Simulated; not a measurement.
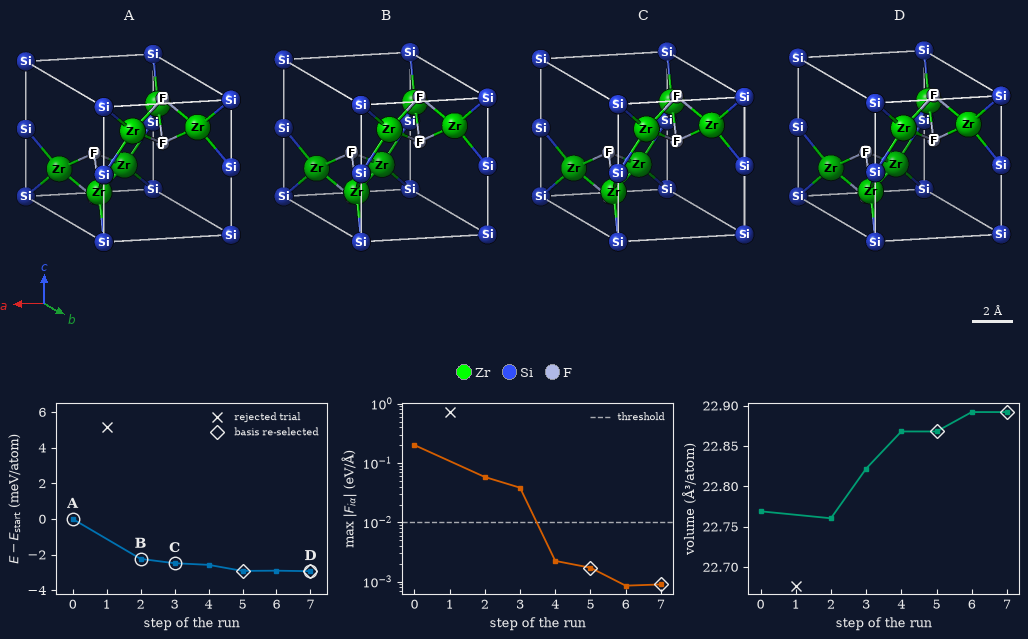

Frames of a relaxation of a crystal of Zr₃SiF₂ (a generated structure, set up in P6_3/mmc), marked on the history of the run. A ball-and-stick model of the cell of the calculation, seen from a free direction.

Level of theory: DFT PBE, scalar-relativistic, plane waves, PAW.

The input:
```yaml
crystal:
  lattice:
    - [6.4486932011, 0.0, 0.0]
    - [-3.2243466006, 5.5847321334, 0.0]
    - [0.0, 0.0, 7.5866815172]
  atoms:
    - { symbol: Zr, position: [0.1627013414, 0.3254026827, 0.75] }
    - { symbol: Zr, position: [0.6745973173, 0.8372986586, 0.75] }
    - { symbol: Zr, position: [0.1627013414, 0.8372986586, 0.75] }
    - { symbol: Zr, position: [0.8372986586, 0.6745973173, 0.25] }
    - { symbol: Zr, position: [0.3254026827, 0.1627013414, 0.25] }
    - { symbol: Zr, position: [0.8372986586, 0.1627013414, 0.25] }
    - { symbol: Si, position: [0.0, 0.0, 0.0] }
    - { symbol: Si, position: [0.0, 0.0, 0.5] }
    - { symbol: F, position: [0.6666666667, 0.3333333333, 0.0845417559] }
    - { symbol: F, position: [0.3333333333, 0.6666666667, 0.9154582441] }
    - { symbol: F, position: [0.3333333333, 0.6666666667, 0.5845417559] }
    - { symbol: F, position: [0.6666666667, 0.3333333333, 0.4154582441] }
basis:
  ecutwfc: 420
kpoints:
  mp_grid: { grid: [6, 6, 6] }
hamiltonian:
  xc: pbe
scf:
  occupations: { method: gaussian, width: 0.1 }
output:
  forces: true
  stress: true
  eigenvalues: true
relax:
  adjacent_minimum: "off"
  f_tol: 0.01
  max_steps: 80
  cell: { stress_tol: 0.05 }
```

Run as
```bash
dft run input.yaml --threads 1 --pin off --max-ram 2560MiB --backend cpu --events-out ev --progress --plain --runs-dir out
```

**What happens along the run?**

The largest moves relative to the cell, 0.026 Å, are those of F9, F10, F11 and F12. F9 goes along +c. Largest moves by element: F 0.026 Å, Zr 0.013 Å. Si stays in place. The volume changes by +0.5 %, with a = b 6.449 → 6.383 Å (−1.0 %), c 7.587 → 7.785 Å (+2.6 %). Among the contacts that change: Zr1–Zr2 3.148 → 3.093 Å, Zr1–Si7 2.627 → 2.641 Å, Zr1–Zr2 (another image) 3.301 → 3.290 Å. Bond angles that change, for instance: Si7–Zr5–Si8 92.4° → 94.9°. The space group stays P6_3/mmc (No. 194). After 4 accepted moves (7 points after the start) the energy has fallen by 2.9 meV per atom. Largest force component: 0.2 eV/Å at the start, 0.0009 eV/Å at the end. The pressure goes from −0.19 to 0.00 GPa. The line search rejected the trial step at point 1 of the run, counted from 0. At 2 points the geometry stayed and the basis and grid were re-selected for the new cell (energy shift of 0.3 meV per atom at most each time). Energy changes below include the shifts from bases selected anew. From step 0 to 2: F atoms move most (0.02 Å), energy −2.2 meV per atom. From step 2 to 3: volume +0.3 %, energy −0.2 meV per atom. From step 3 to 7: volume +0.3 %, energy −0.4 meV per atom.

```tsv
step	E − E(0), meV/atom	largest force component, eV/Å	pressure, GPa	volume, Å³/atom	note
0	0.00	0.2010	-0.19	22.769	
1	5.19	0.7240	1.74	22.677	rejected
2	-2.24	0.0582	0.27	22.760	
3	-2.48	0.0385	0.12	22.822	
4	-2.57	0.0022	0.01	22.868	
5	-2.91	0.0017	0.04	22.868	same geometry, new basis
6	-2.90	0.0009	0.00	22.892	
7	-2.93	0.0009	0.00	22.892	same geometry, new basis
```

Timing: the PBE cell relaxation behind this (12 atoms in its input) took 10 min on one thread of AMD EPYC 7R43 (Zen 3), with a peak memory of 0.79 GiB. The host was shared, and the program was a development build.
